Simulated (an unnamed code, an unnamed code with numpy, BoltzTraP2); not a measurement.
# AlBAs2 (invented, CuAu-ordered zincblende type): Seebeck coefficient, 300 K against p-type doping, fitted and tested on a withheld row

System: AlBAs2 (invented, CuAu-ordered zincblende type), 1 B, 1 Al and 2 As in the cell, space group P-4m2. Cell as run: a = 3.612, b = 3.612, c = 5.378 Å, angles 90.0, 90.0, 90.0°, 4 atoms. From the study “Band extrema and thermoelectric coefficients of AlBAs2 (invented, CuAu-ordered zincblende type)”.

Method: DFT LDA, scalar-relativistic, plane waves, PAW (unnamed code). Settings shared by all rows: cutoff 420 eV. A second conduction valley lies only 0.014 eV higher, about kT at 300 K or less and within the error of the functional, so it shares the electrons and the place of the minimum is not settled. Semilocal functionals usually give gaps that are too small, and light masses that are too light along with them. Spin–orbit coupling is left out, which can shift and split bands of the heavier elements. The structure was built on a prototype and is not known to exist; its stability against other structures was not tested.

Boltzmann transport in rigid bands with a constant relaxation time, without phonon drag. Mean of the diagonal.

The table, with one value held back:

```
p-type doping (cm⁻³)  Seebeck coefficient, 300 K (μV/K)
            1.000e17                              683.3
            1.000e18                                  ?
            3.000e18                              391.1
            1.000e19                              289.0
            3.000e19                              199.6
            1.000e20                              113.8
            3.000e20                               58.7
            1.000e21                               31.1
```

**Question.** Fit the rows given and predict the Seebeck coefficient, 300 K at p-type doping = 1.000e18 cm⁻³.

**Law.** For a non-degenerate semiconductor the Seebeck coefficient moves by (k/e) ln 10 = 198 μV/K for each decade of carriers, a straight line in log10 n. Only rows with |S| over 200 μV/K (a picked bound, near the onset of degeneracy) and past any maximum of |S| are used. In symbols, S = c0 + c1 log10 n, with Seebeck coefficient, 300 K in μV/K.

**Fit.** Least squares on 3 rows: the means are 18.159 for log10 n and 454.467 for the value; the sums about the means are Sxx = 2.15169 and Sxy = -424.526. So c1 = Sxy/Sxx = -197.299 and c0 = 454.467 − c1 × 18.159 = 4037.22.

```
p-type doping (cm⁻³)  log10 n  computed     fit  computed − fit
            1.000e17       17     683.3  683.14            0.16
            3.000e18   18.477     391.1  391.73           -0.63
            1.000e19       19     289.0  288.54            0.46
```

The slope is -197 μV/K a decade, 99 % of the non-degenerate 198.

**Prediction.** At p-type doping = 1.000e18 cm⁻³, log10 n = 18, so the law predicts 485.84 μV/K. The computed value is 485.3 μV/K, 0.54 below the prediction (0.1 % of it). The row lies between fitted rows, so this is an interpolation.

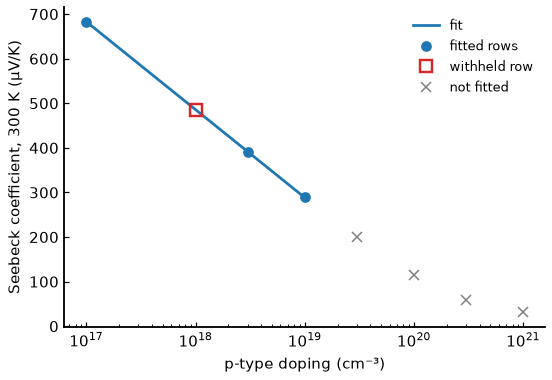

The rows, the fitted law and the withheld row.

Measured cost of this study's runs, whether or not they are used above (unnamed code, LDA, AlBAs2, 4 atoms, cutoff 420 eV), all on 2 threads of Arm Neoverse V2, shared host:

| run | k-mesh | dense mesh | runs | wall time |
| --- | --- | --- | --- | --- |
| SCF | 6×6×4 | – | 1 | 2 s |
| cell relaxation | 6×6×4 | – | 1 | 11 s |
| cell relaxation | 10×10×8 | – | 4 | 17 to 37 s each |
| SCF, dense-mesh levels and bands, from a saved state | 10×10×8 | 16×16×12 | 1 | 30 s |
| SCF and states at listed k-points, from a saved state | 10×10×8 | – | 3 | 10 to 23 s each |

[Launcher and loader lines and one remark on files are left out of these logs.]

[Logs are printed without paths, hosts, clocks, repeated set-up lines and the standing remarks that a program may print on its own settings, such as how far it seeks lower states.]

[Hosts, paths, dates, database ids (printed as entryN), source tags and the programs' standing remarks are cut or masked in the printed files.]
